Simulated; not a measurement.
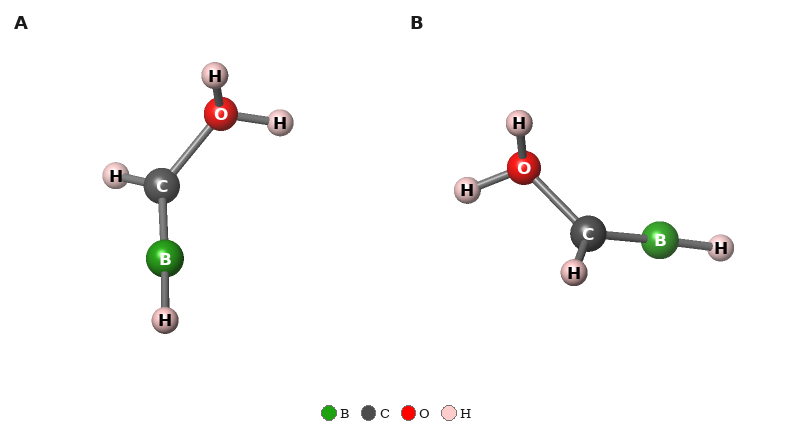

2 stationary structures of one formula. State: charge +1, singlet. Geometries: PBE0-D4/def2-TZVP. Electronic energies: r2SCAN-D4/def2-TZVPP, without zero-point energy. No frequency run is at hand to confirm each as a minimum.

Rank them by energy, lowest first.

B is lowest (Cs); A lies 0.086 eV above it (Cs).

Time and hardware: of two timed runs behind this (r2SCAN-D4/def2-TZVPP), the shorter took 2.8 s of wall time and the longer 2.9 s, on 2 threads of Arm Neoverse V1. Shared hosts; development build.
